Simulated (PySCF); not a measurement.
## NMR shielding calculation of C4H13FOSSi2

- system: C4H13FOSSi2
- method: GIAO CAM-B3LYP/6-31G* NMR shielding, non-relativistic, gas phase (PySCF 2.14.0)

The geometry comes from this level: GFN2-xTB. Figures and captions count atoms from 1; the log counts them from 0 in places.

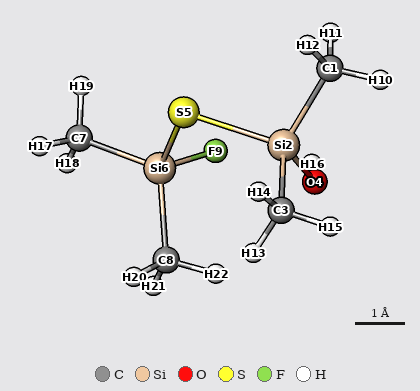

Figure 1. The structure as given in the input (ball-and-stick view, seen at a tilt; atoms are numbered from 1 in the order of the input).

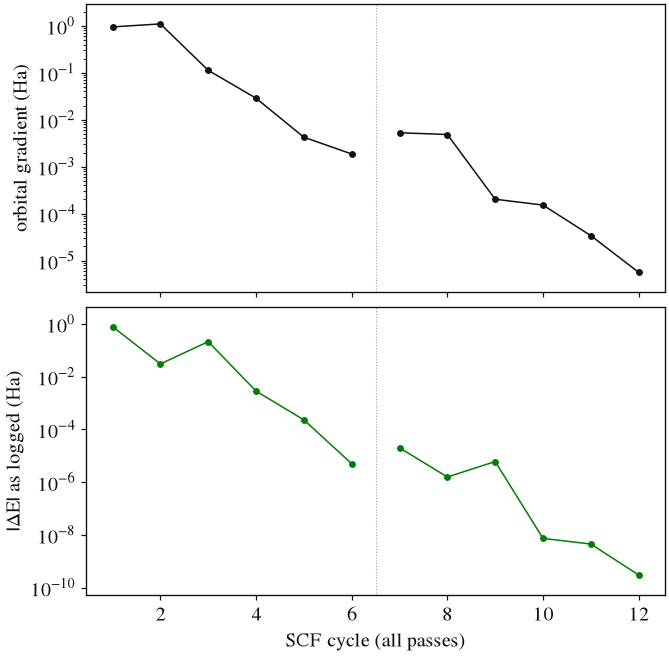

Figure 2. Convergence of the self-consistent field: orbital gradient and size of the energy change against the SCF cycle. The dotted line marks the change from a coarse to the final integration grid. The first 6 cycles use a coarse grid, the final grid takes over at cycle 7, and the field converges after 12 cycles in all.

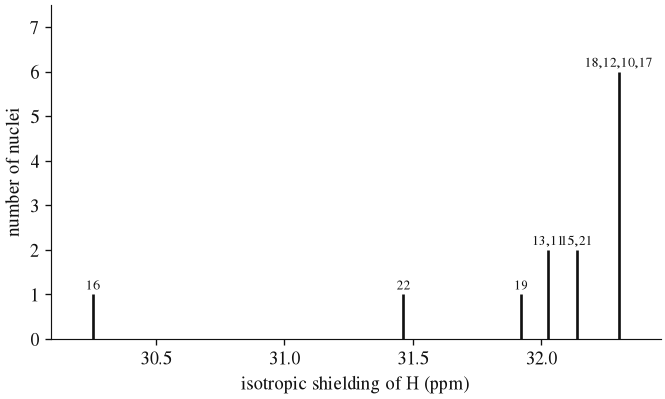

Figure 3. Isotropic shieldings of the hydrogen nuclei in this fixed geometry, labelled by atom number; shielding grows to the right, so chemical shift grows to the left. The least shielded is H16 (30.3 ppm), the most shielded H20 (32.4 ppm).

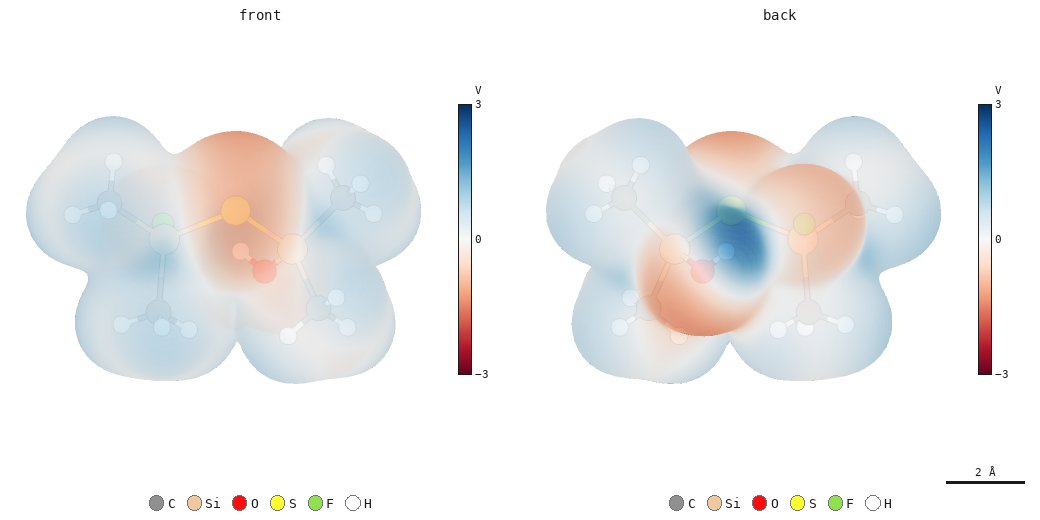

Figure 4. The electrostatic potential painted on the density surface at 0.002 e/bohr³, seen at a tilt and from behind; red is negative and blue positive. Its dipole moment is 0.80 D.

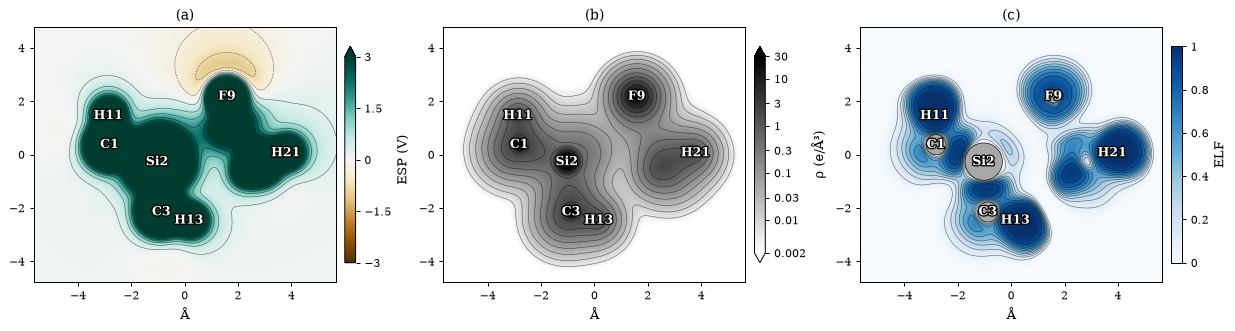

Figure 5. (a) molecular electrostatic potential; (b) total electron density; (c) ELF on the plane of atoms C1, Si2 and C3. Grey discs, where drawn, cover atomic cores. The plane passes through C, Si, F and H nuclei.

The input and output of the run follow.

The input:
```
{"job": {"xc": "CAM-B3LYP", "basis": "6-31G*", "kind": "nmr", "pop": true}, "charge": 0, "multiplicity": 1}
C      3.135866     0.132909    -1.024406
Si     1.618380    -0.134777     0.081197
C      1.926125     0.205042     1.919030
O      1.049484    -1.657982     0.030312
S      0.106383     1.265066    -0.670061
Si    -1.677868     0.090676    -0.585894
C     -3.070770     1.041102    -1.431084
C     -2.079405    -0.584176     1.136098
F     -1.398130    -1.243076    -1.498604
H      3.954650    -0.509413    -0.715493
H      2.914153    -0.085384    -2.065418
H      3.479460     1.160571    -0.974899
H      1.026015     0.058230     2.507974
H      2.261452     1.225150     2.073513
H      2.689049    -0.461517     2.306359
H      0.604684    -2.011650    -0.738088
H     -3.294388     1.962420    -0.904905
H     -3.976502     0.444441    -1.467153
H     -2.798614     1.301297    -2.449052
H     -2.209428     0.216842     1.856667
H     -2.993188    -1.170564     1.121979
H     -1.277819    -1.225824     1.491077
```

The first line tells a small driver script what to run in PySCF; the rest is the geometry in Å.

Run as:
```bash
OMP_NUM_THREADS=1 python <driver script> task.json out
```

The program's output:
```
coarse grid: 19448 points
cycle   1  E = -1312.4426804554  dE =  7.857e-01  |g| = 9.481e-01  |ddm| = 3.993e+00
cycle   2  E = -1312.4125265096  dE =  3.015e-02  |g| = 1.098e+00  |ddm| = 1.648e+00
cycle   3  E = -1312.6236444578  dE = -2.111e-01  |g| = 1.128e-01  |ddm| = 8.930e-01
cycle   4  E = -1312.6264702503  dE = -2.826e-03  |g| = 2.870e-02  |ddm| = 1.315e-01
cycle   5  E = -1312.6266989974  dE = -2.287e-04  |g| = 4.236e-03  |ddm| = 3.434e-02
cycle   6  E = -1312.6267039808  dE = -4.983e-06  |g| = 1.863e-03  |ddm| = 7.065e-03
final grid: 173080 points
cycle   7  E = -1312.5254795040  dE = -1.993e-05  |g| = 5.273e-03  |ddm| = 1.500e-02
cycle   8  E = -1312.5254810647  dE = -1.561e-06  |g| = 4.840e-03  |ddm| = 8.766e-03
cycle   9  E = -1312.5254870715  dE = -6.007e-06  |g| = 2.025e-04  |ddm| = 3.985e-03
cycle  10  E = -1312.5254870788  dE = -7.347e-09  |g| = 1.519e-04  |ddm| = 3.584e-04
cycle  11  E = -1312.5254870833  dE = -4.486e-09  |g| = 3.395e-05  |ddm| = 1.534e-04
cycle  12  E = -1312.5254870836  dE = -3.001e-10  |g| = 5.614e-06  |ddm| = 4.413e-05
converged SCF energy = -1312.5254870836

GIAO shielding tensors (ppm)
atom      isotropic    diamagn.    paramagn.     s11        s22        s33       span
  0 C      188.497     250.845     -62.348    180.333    183.074    202.084     21.751
  1 Si     388.959     881.836    -492.877    367.352    390.071    409.454     42.102
  2 C      189.010     251.862     -62.853    181.292    185.169    200.568     19.277
  3 O      281.916     395.737    -113.821    257.369    289.248    299.131     41.762
  4 S      701.452    1064.335    -362.883    611.136    698.835    794.386    183.249
  5 Si     363.682     881.177    -517.495    348.651    364.040    378.356     29.705
  6 C      191.180     250.668     -59.488    182.908    186.862    203.769     20.861
  7 C      189.721     254.710     -64.989    180.917    187.020    201.225     20.308
  8 F      340.279     474.027    -133.748    303.680    346.519    370.637     66.957
  9 H       32.265      29.074       3.191     27.858     29.527     39.411     11.553
 10 H       32.037      31.005       1.032     27.555     30.987     37.569     10.014
 11 H       32.252      30.363       1.890     28.095     30.390     38.272     10.178
 12 H       32.016      33.247      -1.232     27.002     31.788     37.258     10.256
 13 H       32.357      31.220       1.136     28.588     29.980     38.502      9.913
 14 H       32.121      30.087       2.034     27.947     29.130     39.286     11.338
 15 H       30.254      32.167      -1.913     22.638     27.261     40.863     18.225
 16 H       32.310      30.246       2.064     27.971     30.476     38.484     10.513
 17 H       32.242      28.687       3.555     27.697     29.638     39.392     11.696
 18 H       31.921      30.049       1.872     27.098     30.486     38.179     11.081
 19 H       32.377      32.608      -0.231     28.788     30.163     38.180      9.391
 20 H       32.153      30.491       1.662     27.721     29.315     39.422     11.701
 21 H       31.462      34.125      -2.663     26.305     31.577     36.505     10.199
```

Key numbers:

| quantity | value |
| --- | --- |
| outcome | converged |
| total energy | −1312.525487 hartree |
| HOMO | −8.28 eV |
| LUMO | 2.32 eV |
| dipole moment | 0.80 D |
| isotropic shielding, C | 188.5 to 191.2 ppm |
| isotropic shielding, Si | 363.7 to 389.0 ppm |
| isotropic shielding, O | 281.9 ppm |
| isotropic shielding, S | 701.5 ppm |
| isotropic shielding, F | 340.3 ppm |
| hardware | 1 CPU thread, shared host |
| wall time | 47 s |
| peak memory | 0.87 GiB |

Hardware: one thread of Arm Neoverse V2. The machine was shared with other jobs.
